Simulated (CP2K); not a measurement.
# C2H3BO (SMILES BC=C=O): HF-D4/Ahlrichs-pTZV (lebedev grid 194, ngrids 5, radial grid 100), part 2 of 2

CP2K 2026.2. The steps go on from the part before.

## 3. The distorted shape at the same level

File job.inp:

```
&GLOBAL
  PROJECT job
  RUN_TYPE ENERGY_FORCE
  PRINT_LEVEL MEDIUM
&END
&FORCE_EVAL
  METHOD Quickstep
  &DFT
    BASIS_SET_FILE_NAME EMSL_BASIS_SETS
    POTENTIAL_FILE_NAME POTENTIAL
    &QS
      METHOD GAPW
      EPS_DEFAULT 1.0E-10
    &END
    &MGRID
      CUTOFF 250
      REL_CUTOFF 40
      NGRIDS 5
    &END
    &POISSON
      PERIODIC NONE
      POISSON_SOLVER WAVELET
    &END
    &SCF
      SCF_GUESS ATOMIC
      EPS_SCF 1.0E-07
      MAX_SCF 150
      ADDED_MOS 10
      &DIAGONALIZATION
        ALGORITHM STANDARD
      &END
      &MIXING
        METHOD DIRECT_P_MIXING
        ALPHA 0.4
      &END
    &END
    &XC
      &XC_FUNCTIONAL NONE
      &END
      &HF
        FRACTION 1
        &SCREENING
          EPS_SCHWARZ 1.0E-09
        &END
        &MEMORY
          MAX_MEMORY 1050
        &END
      &END
      &VDW_POTENTIAL
        POTENTIAL_TYPE PAIR_POTENTIAL
        &PAIR_POTENTIAL
          TYPE DFTD4
          REFERENCE_FUNCTIONAL HF
        &END
      &END
    &END
    &LOCALIZE
      METHOD CRAZY
      OPERATOR BERRY
      EPS_LOCALIZATION 1.0E-5
      &PRINT
        &WANNIER_CENTERS
          IONS+CENTERS T
          FILENAME =centres.xyz
        &END
        &WANNIER_SPREADS
          FILENAME =spreads.txt
        &END
      &END
    &END
    &PRINT
      &MOMENTS
        PERIODIC F
        REFERENCE COM
        MAX_MOMENT 2
      &END
      &MO ON
        ENERGIES T
        OCCUPATION_NUMBERS T
        NDIGITS 6
        &EACH
          QS_SCF 0
        &END
        ADD_LAST NUMERIC
      &END
      &LOWDIN ON
      &END
      &HIRSHFELD OFF
      &END
      &MO_MOLDEN ON
        NDIGITS 8
      &END
      &OVERLAP_CONDITION ON
      &END
    &END
  &END
  &SUBSYS
    &CELL
      ABC 10.8 10.8 10.8
      PERIODIC NONE
    &END
    &COORD
      B     -0.667206     0.747974    -0.114854
      C      0.498714    -0.218866    -0.225324
      C      0.580334    -1.212266     0.612516
      O      0.581904    -2.066716     1.391346
      H     -0.739760     1.721510    -0.949200
      H     -1.477256     0.603514     0.715526
      H      1.262834    -0.106006    -0.975044
    &END
    &TOPOLOGY
      &CENTER_COORDINATES
      &END
    &END
    &KIND B
      BASIS_SET Ahlrichs-pTZV
      POTENTIAL ALL
      LEBEDEV_GRID 194
      RADIAL_GRID 100
    &END
    &KIND C
      BASIS_SET Ahlrichs-pTZV
      POTENTIAL ALL
      LEBEDEV_GRID 194
      RADIAL_GRID 100
    &END
    &KIND O
      BASIS_SET Ahlrichs-pTZV
      POTENTIAL ALL
      LEBEDEV_GRID 194
      RADIAL_GRID 100
    &END
    &KIND H
      BASIS_SET Ahlrichs-pTZV
      POTENTIAL ALL
      LEBEDEV_GRID 194
      RADIAL_GRID 100
    &END
  &END
  &PRINT
    &FORCES ON
    &END
  &END
&END
```

Command:

```sh
OMP_NUM_THREADS=1 cp2k.psmp -i job.inp -o job.out
```

The program printed:

```text
CP2K| version string:                                       CP2K version 2026.2
 CP2K| Input file name                                                   job.inp

 GLOBAL| Basis set file name                                     EMSL_BASIS_SETS
 GLOBAL| Potential file name                                           POTENTIAL
 GLOBAL| Coordinate file name                                      __STD_INPUT__
 GLOBAL| Method name                                                        CP2K
 GLOBAL| Project name                                                        job
 GLOBAL| Run type                                                   ENERGY_FORCE
 GLOBAL| FFT library                                                       FFTW3
 GLOBAL| Diagonalization library                                       ScaLAPACK
 GLOBAL| Global print level                                               MEDIUM
 GLOBAL| Total number of message passing processes                             1
 GLOBAL| Number of threads for this process                                    1
 GLOBAL| CPU model name                                                  UNKNOWN

 CELL| Volume [angstrom^3]:                                          1259.712000
 CELL| Vector a [angstrom]:      10.800     0.000     0.000   |a| =    10.800000
 CELL| Vector b [angstrom]:       0.000    10.800     0.000   |b| =    10.800000
 CELL| Vector c [angstrom]:       0.000     0.000    10.800   |c| =    10.800000
 CELL| Angle (b,c), alpha [degree]:                                    90.000000
 CELL| Angle (a,c), beta  [degree]:                                    90.000000
 CELL| Angle (a,b), gamma [degree]:                                    90.000000
 CELL| Numerically orthorhombic:                                             YES
 CELL| Periodicity                                                          NONE

 GENERATE|  Preliminary Number of Bonds generated:                             0
 GENERATE|  Achieved consistency in connectivity generation.

 DFT| Spin restricted Kohn-Sham (RKS) calculation                            RKS
 DFT| Multiplicity                                                             1
 DFT| Number of spin states                                                    1
 DFT| Charge                                                                   0
 DFT| Self-interaction correction (SIC)                                       NO
 DFT| Cutoffs: density                                              1.000000E-10
 DFT|          gradient                                             1.000000E-10
 DFT|          tau                                                  1.000000E-10
 DFT|          cutoff_smoothing_range                               0.000000E+00
 DFT| XC density smoothing                                                  NONE
 DFT| XC derivatives                                                          PW

 FUNCTIONAL| NO EXCHANGE-CORRELATION FUNCTIONAL USED.

 vdW POTENTIAL|                                                   Pair Potential
 vdW POTENTIAL|          DFT-D4(Version 4.0)
 vdW POTENTIAL|          see
 vdW POTENTIAL|          E. Caldeweyher et al, PCCP 22: 8499 (2020)
 vdW POTENTIAL|          E. Caldeweyher et al, JCP 150: 154122 (2019)
 vdW POTENTIAL|          E. Caldeweyher et al, JCP 147: 034112 (2017)

 QS| Method:                                                                GAPW
 QS| Density plane wave grid type                        NON-SPHERICAL FULLSPACE
 QS| Number of grid levels:                                                    5
 QS| Density cutoff [a.u.]:                                                125.0
 QS| Multi grid cutoff [a.u.]: 1) grid level                               125.0
 QS|                           2) grid level                                41.7
 QS|                           3) grid level                                13.9
 QS|                           4) grid level                                 4.6
 QS|                           5) grid level                                 1.5
 QS| Grid level progression factor:                                          3.0
 QS| Relative density cutoff [a.u.]:                                        20.0
 QS| Interaction thresholds: eps_pgf_orb:                                1.0E-05
 QS|                         eps_filter_matrix:                          0.0E+00
 QS|                         eps_core_charge:                            1.0E-12
 QS|                         eps_rho_gspace:                             1.0E-10
 QS|                         eps_rho_rspace:                             1.0E-10
 QS|                         eps_gvg_rspace:                             1.0E-05
 QS|                         eps_ppl:                                    1.0E-02
 QS|                         eps_ppnl:                                   1.0E-07
 QS| GAPW|      One center basis from orbital basis primitives
 QS| GAPW|                   eps_fit:                                    1.0E-04
 QS| GAPW|                   eps_iso:                                    1.0E-12
 QS| GAPW|                   eps_svd:                                    1.0E-08
 QS| GAPW|                   eps_cpc:                                    1.0E-10
 QS| GAPW|   atom-r-grid: quadrature:                                     GC_LOG
 QS| GAPW|      atom-s-grid:  max l :                                          4
 QS| GAPW|      max_l_rho0 :                                                   2

 ATOMIC KIND INFORMATION

  1. Atomic kind: B                                     Number of atoms:       1

     Orbital Basis Set                                             Ahlrichs-pTZV

[... 224 lines left out ...]
  Step     Update method      Time    Convergence         Total energy    Change
[... 24 lines left out ...]
  *** SCF run converged in    21 steps ***
[... 10 lines left out ...]
  Core Hamiltonian energy:                                    -26.44297652088453
  Hartree energy:                                              51.85437558254375
  Exchange-correlation energy:                                  0.00000000000000
  Hartree-Fock Exchange energy:                               -23.51671034977507
  Dispersion energy:                                           -0.01431117873866
[... 4 lines left out ...]
  Total energy:                                              -177.07122869265220
[... 9 lines left out ...]
 MO| Sum:                                                              28.000000
 MO| E(Fermi):           -0.389110 a.u.        -10.588225 eV
 MO| Band gap:            0.458940 a.u.         12.488400 eV

 !-----------------------------------------------------------------------------!
                     Mulliken Population Analysis

 #  Atom  Element  Kind  Atomic population                           Net charge
       1     B        1          4.813021                              0.186979
       2     C        2          6.525562                             -0.525562
       3     C        2          5.426361                              0.573639
       4     O        3          8.308013                             -0.308013
       5     H        4          1.055346                             -0.055346
       6     H        4          1.054434                             -0.054434
       7     H        4          0.817263                              0.182737
 # Total charge                             28.000000                  0.000000

 !-----------------------------------------------------------------------------!

 LOWDIN POPULATION ANALYSIS

 #  Atom  Element  Kind  Atomic population                           Net charge
       1     B        1          4.945456                              0.054544
       2     C        2          6.355186                             -0.355186
       3     C        2          5.636544                              0.363456
       4     O        3          8.146421                             -0.146421
       5     H        4          1.010903                             -0.010903
       6     H        4          1.015900                             -0.015900
       7     H        4          0.889591                              0.110409
 # Total charge                             28.000000                  0.000000

 ELECTRIC/MAGNETIC MOMENTS
  Reference Point [Bohr]             10.90170744      9.12952521     10.66913278
  Charges
    Electronic=    -28.00000000    Core=    28.00000000    Total=     0.00000000
  Dipoles are based on the traditional operator.
  Dipole moment [Debye]
    X=  0.7423617E+00 Y=  0.2173573E+00 Z= -0.8252444E+00  Total=      1.1310939
  Quadrupole moment [Debye*Angstrom]
                XX= -0.23931007E+02         XY=  0.97741241E+00         XZ= -0.13602039E+01
                YY= -0.27847907E+02         YZ=  0.22380533E+01         ZZ= -0.25396889E+02

 LOCALIZE| The spread relative to a set of orbitals is computed
 LOCALIZE| Orbitals to be localized: All orbitals
 LOCALIZE| If fractional occupation, fully occupied MOs are those
           within occupation tolerance of       0.00000001
 LOCALIZE| Spread defined by the Berry phase operator
 LOCALIZE| Optimal unitary transformation generated by Crazy angle algorithm
 LOCALIZE| maximum angle:       0.20000000
 LOCALIZE| scaling:       1.00000000
 LOCALIZE| use diag:F

 LOCALIZATION| Spin    1 The first     14 occupied orbitals are localized,
               with energies from   -20.650562 to    -0.389110 [a.u.].

 LOCALIZATION| Computing localization properties for OCCUPIED ORBITALS. Spin:  1
    Spread Functional     sum_in -w_i ln(|z_in|^2)    sum_in w_i(1-|z_in|^2)
                          sum_in w_i(1-|z_in|^2)/n
    Initial Spread (Berry) :                75.8446390748       64.7948594911
                                             4.6282042494
 CRAZY|   Iter            value        gradient   Max. eval       limit
 CRAZY|      1 1090.45863206991      0.1258E+03  0.1362E+01  0.2000E+00
 CRAZY|      2 1020.33575178427      0.5282E+02  0.7283E+00  0.2000E+00
 CRAZY|      3 1007.83063466840      0.2922E+02  0.5053E+00  0.2000E+00
[... 202 lines of this table left out ...]
 CRAZY|    206 986.621662490087      0.9331E-05  0.3612E-06  0.2000E+00
    Localization  for spin   1 converged in    206 iterations
    Spread Functional     sum_in -w_i ln(|z_in|^2)    sum_in w_i(1-|z_in|^2)
                          sum_in w_i(1-|z_in|^2)/n
    Total Spread (Berry) :                  26.0777495244       24.9914186627
                                             1.7851013330

 ENERGY| Total FORCE_EVAL ( QS ) energy [hartree]           -177.071228692651061

 FORCES| Atomic forces [hartree/bohr]
 FORCES|   Atom     x               y               z               |f|
 FORCES|      1  4.16108966E-03  2.63900141E-02 -2.77893524E-02   3.85486137E-02
 FORCES|      2  3.33324227E-03  1.51178876E-02 -1.65153037E-02   2.26366138E-02
 FORCES|      3 -4.66349711E-03 -5.65184387E-02  5.56827054E-02   7.94773288E-02
[... 4 lines of this table left out ...]
 FORCES| Sum    -8.32260955E-05  2.44246460E-05 -1.74144811E-04
 FORCES| Total atomic force                                       1.94549637E-04

 MEMORY| Estimated peak process memory [MiB]                                 573

 -------------------------------------------------------------------------------
 ----                             MULTIGRID INFO                            ----
 -------------------------------------------------------------------------------
 count for grid        1:          15279          cutoff [a.u.]          125.00
 count for grid        2:           2745          cutoff [a.u.]           41.67
 count for grid        3:           1400          cutoff [a.u.]           13.89
 count for grid        4:            237          cutoff [a.u.]            4.63
 count for grid        5:             10          cutoff [a.u.]            1.54
 total gridlevel count  :          19671

 -------------------------------------------------------------------------------
 -                                                                             -
 -                                T I M I N G                                  -
 -                                                                             -
 -------------------------------------------------------------------------------
 SUBROUTINE                       CALLS  ASD         SELF TIME        TOTAL TIME
                                MAXIMUM       AVERAGE  MAXIMUM  AVERAGE  MAXIMUM
 CP2K                                 1  1.0    0.013    0.013   25.332   25.332
 qs_forces                            1  2.0    0.000    0.000   24.816   24.816
 rebuild_ks_matrix                   22  6.9    0.000    0.000   22.787   22.787
 qs_ks_build_kohn_sham_matrix        22  7.9    0.003    0.003   22.787   22.787
 qs_energies                          1  3.0    0.000    0.000   17.389   17.389
 scf_env_do_scf                       1  4.0    0.000    0.000   17.097   17.097
 scf_env_do_scf_inner_loop           21  5.0    0.001    0.001   17.097   17.097
 hfx_ks_matrix                       22  8.9    0.000    0.000   15.432   15.432
 qs_ks_update_qs_env                 21  6.0    0.000    0.000   15.370   15.370
 integrate_four_center               22  9.9    0.003    0.003    8.544    8.544
 qs_ks_update_qs_env_forces           1  3.0    0.000    0.000    7.418    7.418
 derivatives_four_center              1  7.0    0.000    0.000    6.887    6.887
 derivatives_four_center_main         1  8.0    0.000    0.000    6.886    6.886
 derivatives_four_center_bin          1  9.0    6.886    6.886    6.886    6.886
 integrate_four_center_main          22 10.9    0.002    0.002    6.228    6.228
 -------------------------------------------------------------------------------

 -------------------------------------------------------------------------------
```

It also wrote spreads.txt:

```text
14
1_0
     1      2.71684549      2.60233969
     2      0.10051725      0.10035782
     3      3.45587153      3.27240021
     4      0.14631739      0.14597972
     5      0.09903708      0.09888222
     6      2.47301429      2.37824198
     7      2.02264297      1.95662978
     8      2.69825859      2.58619556
     9      3.46732058      3.27204570
    10      2.04024602      1.97570617
    11      0.05574209      0.05569303
    12      2.22327753      2.14575438
    13      3.00486715      2.86596185
    14      1.57379156      1.53523055
 Total    26.0777495244   24.9914186627
```

It took 26 s on 1 thread of Arm Neoverse V2, shared host; peak memory 0.59 GiB.

Atomic charges (e):

| atom | Mulliken | Löwdin |
| --- | --- | --- |
| B1 | +0.187 | +0.055 |
| C2 | -0.526 | -0.355 |
| C3 | +0.574 | +0.363 |
| O4 | -0.308 | -0.146 |
| H5 | -0.055 | -0.011 |
| H6 | -0.054 | -0.016 |
| H7 | +0.183 | +0.110 |

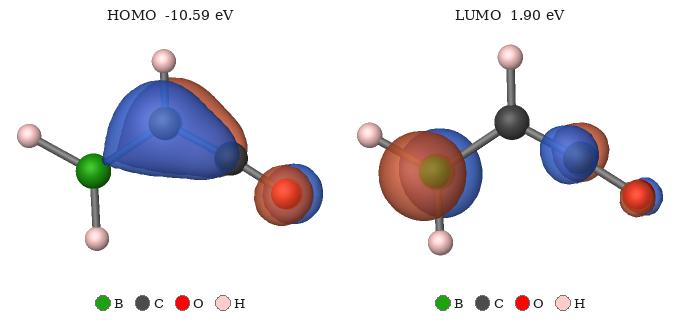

Frontier orbitals of this run, surfaces at ±0.2 Å^-3/2.

## 4. Summary of results

What follows sums up all 2 parts.

At HF-D4/Ahlrichs-pTZV (lebedev grid 194, ngrids 5, radial grid 100):

| quantity | value |
| --- | --- |
| first shape: total energy | -177.07475 Eh |
| first shape: dipole moment | 1.25 D |
| first shape: HOMO energy | -10.53 eV |
| first shape: LUMO energy | 1.94 eV |
| first shape: HOMO–LUMO gap | 12.47 eV |
| first shape: dispersion energy | -37.70 kJ/mol |
| first shape: largest force on an atom | 4.040 eV/Å |
| distorted shape: total energy | -177.07123 Eh |
| distorted shape: dipole moment | 1.13 D |
| distorted shape: HOMO energy | -10.59 eV |
| distorted shape: LUMO energy | 1.90 eV |
| distorted shape: HOMO–LUMO gap | 12.49 eV |
| distorted shape: dispersion energy | -37.57 kJ/mol |
| distorted shape: largest force on an atom | 4.087 eV/Å |
| energy change with the B1–H5 bond stretched from 1.167 to 1.284 Å | 0.096 eV |

**Reading.** With the B1–H5 bond stretched from 1.167 to 1.284 Å the energy rises by 0.10 eV (2.2 kcal/mol). The first shape isn't relaxed at this level, so the change isn't measured from a minimum. The largest force (first shape) is 4.04 eV/Å: the shape isn't a stationary point for this species at this level.
